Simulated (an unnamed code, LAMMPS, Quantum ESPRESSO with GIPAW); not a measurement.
# B16K2O25: which units give the 11B lines?

The model is a borate glass of 43 atoms, B16K2O25, relaxed by DFT. Its 11B parameters were calculated by GIPAW (PBE, shifts against BF3·OEt2), field gradients by PAW.

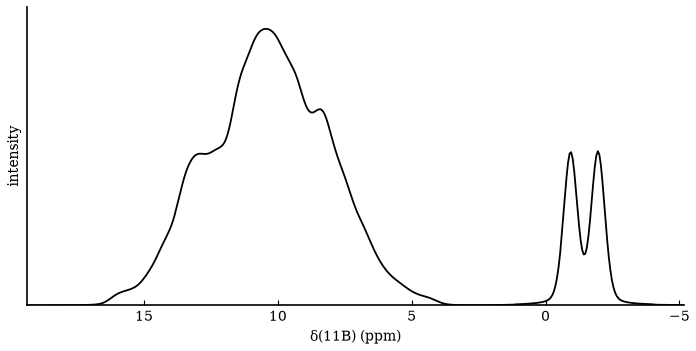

Simulated spectrum: 11B fast MAS, 16.4 T (224.1 MHz), central transition to second order, lines broadened by 0.6 ppm; rigid lattice, with dipolar and J couplings and satellite transitions left out. Well-separated maxima, weaker and overlapping ones left out (ppm: height): 10.5: 1.00, -1.0: 0.55, -2.0: 0.56.

| line | δ_iso (ppm) | span on the shift scale (ppm) | \|C_Q\| (MHz) | η_Q |
| --- | --- | --- | --- | --- |
| 1 | 16.6 | 36.1 | 2.47 | 0.46 |
| 2 | 15.4 | 23.4 | 2.35 | 0.39 |
| 3 | 15.3 | 14.1 | 2.60 | 0.16 |
| 4 | 14.8 | 7.9 | 2.70 | 0.04 |
| 5 | 14.3 | 11.2 | 2.54 | 0.05 |
| 6 | 14.2 | 28.9 | 2.42 | 0.35 |
| 7 | 13.3 | 34.2 | 2.21 | 0.45 |
| 8 | 12.6 | 17.4 | 2.38 | 0.01 |
| 9 | 12.6 | 35.9 | 2.57 | 0.46 |
| 10 | 12.3 | 12.4 | 2.36 | 0.21 |
| 11 | 11.9 | 5.9 | 2.18 | 0.15 |
| 12 | 11.9 | 35.1 | 2.49 | 0.29 |
| 13 | 11.7 | 12.8 | 2.36 | 0.13 |
| 14 | 10.0 | 37.6 | 2.13 | 0.56 |
| 15 | -0.9 | 6.1 | 0.34 | 0.96 |
| 16 | -1.9 | 7.7 | 0.34 | 0.05 |

Which structural unit stands behind each line?

In the model: B[3]: lines 1, 2, 3, 4, 5, 6, 7, 8, 9, 10, 11, 12, 13, 14; B[4]: lines 15, 16. The classes stand apart in shift or in quadrupolar coupling.

| atom | surroundings | further | mean bond (Å) | bridge angle (°) | δ_iso (ppm) |
| --- | --- | --- | --- | --- | --- |
| B5 | B[3] | next 3 B | 1.387 | 125 | 16.6 |
| B15 | B[3] | next 3 B | 1.374 | 128 | 15.4 |
| B11 | B[3] | next 3 B | 1.381 | 129 | 15.3 |
| B13 | B[3] | next 3 B | 1.376 | 135 | 14.8 |
| B1 | B[3] | next 3 B | 1.380 | 133 | 14.3 |
| B16 | B[3] | next 3 B | 1.376 | 130 | 14.2 |
| B6 | B[3] | next 3 B | 1.378 | 132 | 13.3 |
| B14 | B[3] | next 3 B | 1.376 | 127 | 12.6 |
| B7 | B[3] | next 3 B | 1.376 | 135 | 12.6 |
| B4 | B[3] | next 3 B | 1.379 | 132 | 12.3 |
| B3 | B[3] | next 3 B | 1.374 | 130 | 11.9 |
| B2 | B[3] | next 3 B | 1.377 | 138 | 11.9 |
| B8 | B[3] | next 3 B | 1.378 | 136 | 11.7 |
| B10 | B[3] | next 3 B | 1.375 | 141 | 10.0 |
| B9 | B[4] | next 4 B | 1.480 | 129 | -0.9 |
| B12 | B[4] | next 4 B | 1.480 | 131 | -1.9 |

Higher coordination shields B: the mean shift drops by 15 ppm for each further neighbour. Planar BO3 has the far larger coupling (P_Q 2.4 against 0.4 MHz), which broadens its line and pulls it towards the narrow BO4 line, the more so the weaker the magnet. The shares of structural units belong to this one small cell, cooled at 100 K/ps, and are not those of a real glass; strain and the lack of motion tend to raise C_Q of tetrahedral and modifier sites. The response used a single k-point, (¼, ¼, ¼). In tests on three oxide cells of about 25 atoms that left errors of 1 to 3.5 ppm on Si and Al, under 1 ppm on B, Li and H and 5 to 12 ppm on O (r.m.s., against a shifted 2×2×2 mesh); other nuclei were not tested. Spans missed by up to 10 ppm on Si and Al and by tens of ppm on O, so none are given for anions. The reference line of 11B has a scatter of 0.18 ppm.

Wall times in the study that this comes from, which may hold more runs than are used here (PBE, K2B16O25, 43 atoms), on shared hosts:

| program | run | k-mesh | cutoff | hardware | wall time |
| --- | --- | --- | --- | --- | --- |
| unnamed code | SCF and fields at the nuclei | 2×2×2 | 420 eV | 8 threads of Arm Neoverse N1 | 21 s |

Each time is that of one step. Some steps read the files of earlier runs, which need not all be listed here.

[Hosts, paths, dates, database ids (printed as entryN), source tags and the programs' standing remarks are cut or masked in the printed files.]

[Where a shifted k mesh is named, it is that of the shielding runs; field gradients and relaxations by the unnamed code can have run on the unshifted mesh.]

[This study's Quantum ESPRESSO runs used a patched development version (8.0dev).]
